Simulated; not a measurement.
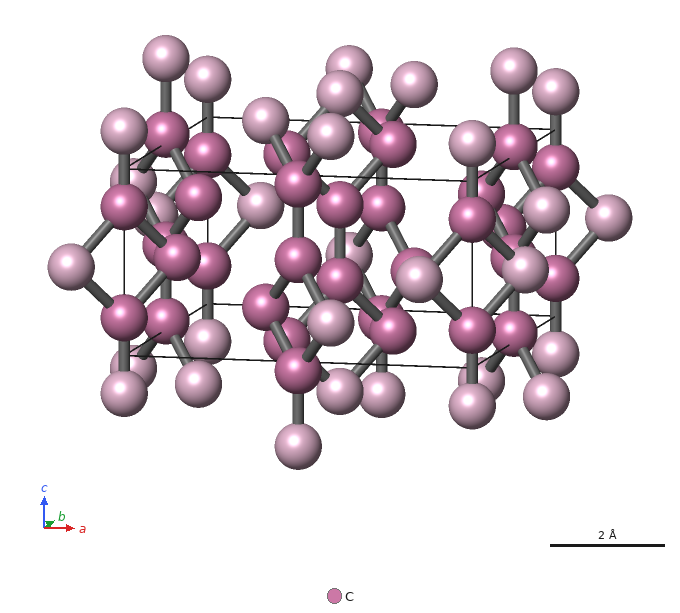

Fig. 1: The structure (ball-and-stick view of the cell 2 times as large as that of the calculation, set on its symmetry axes, seen slightly off an axis; neighbours outside the cell are drawn fainter). Near neighbours in the crystal (not all of them lie inside the picture): C has 3 C at 1.35 to 1.48 Å; C has 2 C at 1.48 Å.

**Run report: C, single-point calculation**

System: C (I4₁22, 8 atoms in the cell).
Method: DFT, PBE, plane waves, PAW, no spin polarisation.

The structure was made by a generator, so it may or may not be a known phase.

## Log
```
Engine: dft, x86_64-unknown-linux-gnu
Pseudopotentials: kind: paw
Pseudopotential: C, paw, valence charge 4, recommended cutoff 420 eV (normal), C.paw
Functional definition: PBE
  parameter kappa = 0.804
  parameter beta = 0.06672455060314922
  exchange = pbe_x(kappa = kappa, mu = beta*pi^2/3)
  correlation = pbe_c(beta = beta)
Crystal: 8 atoms, lattice volume = 66.650 Å³
Basis set: ecut = 420 eV, 1277 PW (Γ), exchange–correlation on 128×128×128 points (64 copies of the dense FFT grid, shifted against one another)
Bands: 24, of which v1, the nominal top of the filled ones, is band 16 counted from 1 (15 counted from 0)
Symmetry: 8 space group operations
Space group: I4122 (ITA 98), of the structure as read, at distance tolerance 4.1e-5 Å
k-points: 163 of 1728 (time reversal used)
Non-local potential: C, projectors of the file, l = 0: 2, l = 1: 2, l = 2: 1
PAW form: soft (Blöchl's): semilocal exchange-correlation on the pseudo side does not see the compensation charge
PAW one-centre angular grid: C, 110 points (default); XC on 64 Gauss nodes
Initial density: superposition of atomic densities (neutral atoms: chi_scale 0, normalization atom), corrected by the library's trained network
Initial wavefunctions: pseudopotential atomic-orbital guess
Functional: x = pbe(κ = 0.804, μ = 0.2195149727645171), c = pbe(β = 0.06672455060314922)
SCF iter   1: F=—  HF=-1996.724737 eV  |F-HF|=—  |Δ(HF+E_count)|=         —  Δρ=1.45e-2  dr2=1.56e-1  ethr=1.77e-3  ⟨swp⟩=5.9  Hψ=18856  notcnv=0  defer=69
preconditioner: auto → LDOS  [metal: Δε(μ)=0.002 eV  Ē_g=13.721 eV  σ=0.100 eV  W_gap=0.01  n_scr=16 (ndim 8)  ℏωp=25.7 eV  f_vac=0.056  D(μ)=1.23/eV (n_scr^D=4)  β→1.0]
SCF iter   2: F=—  HF=-1996.701472 eV  |F-HF|=—  |Δ(HF+E_count)|=   2.33e-2  Δρ=5.35e-3  dr2=2.07e-2  ethr=4.87e-4  ⟨swp⟩=2.3  Hψ=7964  notcnv=0  defer=388
SCF iter   3: F=—  HF=-1996.696095 eV  |F-HF|=—  |Δ(HF+E_count)|=   5.38e-3  Δρ=1.39e-3  dr2=1.86e-3  ethr=6.48e-5  ⟨swp⟩=2.2  Hψ=6094  notcnv=0  defer=388
SCF iter   4: F=—  HF=-1996.695535 eV  |F-HF|=—  |Δ(HF+E_count)|=   5.60e-4  Δρ=2.82e-4  dr2=7.31e-5  ethr=5.81e-6  ⟨swp⟩=2.0  Hψ=5418  notcnv=0  defer=388
SCF iter   5: F=—  HF=-1996.695523 eV  |F-HF|=—  |Δ(HF+E_count)|=   1.24e-5  Δρ=3.35e-5  dr2=4.32e-7  ethr=2.28e-7  ⟨swp⟩=2.1  Hψ=5781  notcnv=0  defer=388
SCF iter   6: F=-1996.695523 eV  HF=-1996.695523 eV  |F-HF|=7.36e-9  |Δ(HF+E_count)|=   5.55e-7  Δρ=4.92e-6  dr2=8.82e-9  ethr=3.13e-10  ⟨swp⟩=11.0  Hψ=20531  notcnv=0
SCF 1 converged in 6 iterations: F = -1996.695523 eV  dr2 = 8.82e-9
  greatest PAW one-centre occupation: 0.679 electrons in one spin orbital (limit 2), on the C atom at site 1 (counted from 0), in its partial waves of l = 0
SCF converged after 6 iterations
Free energy (F): -1996.695523 eV
Harris-Foulkes:  -1996.695523 eV  (|F-HF|=7.36e-9)
Internal energy: -1996.689364 eV  (E = F + TS)
E sigma→0 (E₀):  -1996.692443 eV
Entropy (-TS):   -0.006160 eV (-0.770 meV/atom)
Fermi energy:    8.059525 eV
--- Per-component energies (eV) ---
  E_band       = -27.710571
  E_kinetic    = 716.155279
  E_local      = -1085.673319  (includes V_loc(G=0)·N_el)
  E_nonlocal   = 216.647461
  E_hartree    = 324.144560
  E_xc         = -380.903074
  E_vxc        = -471.670468  (∫ρ·V_xc dr)
  E_paw        = -792.378548  (= ΣΔE_a)
  E_vpaw       = -51.458179  (= ΣTr[D̂ρ^β])
  E_aug_tail   = 0.000055  (compensation charges beyond the density's cutoff)
  E_ewald      = -994.681778
  E_smearing   = -0.006160  (= −TS)
  E_closure    = 0.000000  (closes the sum)
  Σ components = -1996.695523   (vs F -1996.695523, Δ=0.00e0)
--- Forces (eV/Å), atoms counted from 1 ---
  atom   1  C      0.00000000     0.00000000     0.00124862
  atom   2  C     -0.00000000    -0.00000000     0.00124862
  atom   3  C     -0.00047198    -0.00047198     0.00000000
  atom   4  C      0.00047198     0.00047198     0.00000000
  atom   5  C      0.00047198    -0.00047198     0.00000000
  atom   6  C     -0.00047198     0.00047198     0.00000000
  atom   7  C     -0.00000000     0.00000000    -0.00124862
  atom   8  C      0.00000000     0.00000000    -0.00124862
  max |Σ_I F_I| component: 2.78e-16 eV/Å
--- Stress (GPa, compression-positive) ---
        0.014591       0.000000       0.000000
        0.000000       0.014591       0.000000
        0.000000       0.000000      -0.047979
  P = ⅓ Tr σ = -0.0063 GPa (-0.063 kbar)
--- Band table (eV; the first three rows and the last of 163) ---
  k-point 0: bands = ["-12.1894", "-10.1478", "-4.9362", "-4.9362", "-3.1431", "-3.1025", "-2.7990", "-0.5183", "-0.1119", "1.8926", "1.8926", "2.2213", "2.2213", "4.3891", "7.8928", "7.8928", "10.9557", "10.9557", "12.2148", "12.7752", "12.8913", "13.3331", "13.3331", "14.9912"]
  k-point 1: bands = ["-12.1621", "-10.1883", "-5.0404", "-4.9261", "-3.1396", "-3.1048", "-2.6134", "-0.5334", "-0.1288", "1.8203", "1.8738", "2.2136", "2.2328", "4.5361", "7.7736", "7.8909", "10.9188", "10.9778", "12.3355", "12.7121", "12.7638", "13.3176", "13.3746", "14.9650"]
  k-point 2: bands = ["-12.0811", "-10.3056", "-5.2628", "-4.8982", "-3.1417", "-3.1098", "-2.1441", "-0.5711", "-0.1747", "1.5726", "1.8049", "2.2037", "2.3714", "4.8748", "7.4474", "7.8968", "10.7931", "11.0442", "12.5350", "12.5803", "12.6835", "13.2356", "13.3983", "14.9092"]
  k-point 162: bands = ["-11.0430", "-11.0430", "-8.0561", "-3.2255", "-3.2255", "-1.6371", "-1.2187", "-0.8260", "-0.8260", "2.6629", "2.8061", "2.8061", "3.0838", "3.0878", "4.0821", "10.1728", "10.1728", "10.2702", "10.7339", "11.4199", "13.5308", "14.0716", "14.1049", "16.2649"]
```

This output came from the following input.

## Input
```yaml
crystal:
  lattice:
    - [-3.1615108999, 3.1615108999, 1.6670641747]
    - [3.1615108999, -3.1615108999, 1.6670641747]
    - [3.1615108999, 3.1615108999, -1.6670641747]
  atoms:
    - { symbol: C, position: [0.7975716935, 0.7975716935, 0.0] }
    - { symbol: C, position: [0.5475716935, 0.0475716935, 0.5] }
    - { symbol: C, position: [0.6228357629, 0.6228357629, 0.2456715259] }
    - { symbol: C, position: [0.3771642371, 0.3771642371, 0.7543284741] }
    - { symbol: C, position: [0.3728357629, 0.6271642371, 0.5] }
    - { symbol: C, position: [0.1271642371, 0.8728357629, 0.5] }
    - { symbol: C, position: [0.2024283065, 0.2024283065, 0.0] }
    - { symbol: C, position: [0.9524283065, 0.4524283065, 0.5] }
basis:
  ecutwfc: 420
  xc_grid: 4
kpoints:
  mp_grid: { grid: [12, 12, 12] }
hamiltonian:
  xc: pbe
scf:
  occupations: { method: gaussian, width: 0.1 }
output:
  forces: true
  eigenvalues: true
  stress: true
```

Run as:
```bash
dft run input.yaml --threads 1 --pin off --max-ram 2560MiB --backend cpu --events-out ev --progress --plain --runs-dir out
```

## Summary

- outcome: converged
- space group (tolerance 0.01 Å): I4₁22 (98)
- electrons treated: 32
- free energy: −1996.6955 eV
- Fermi energy: 8.060 eV
- gap on the k-point mesh: none (metallic)
- pressure: −0.01 GPa
- largest force (length of the vector): 0.001 eV/Å
- hardware: 1 thread of AMD EPYC (Zen 5), 16 GiB of memory available, shared host
- wall time: 5.9 s
- peak memory: 0.55 GiB

## Remarks

Settings chosen away from the usual ones: basis.xc_grid set to 4.
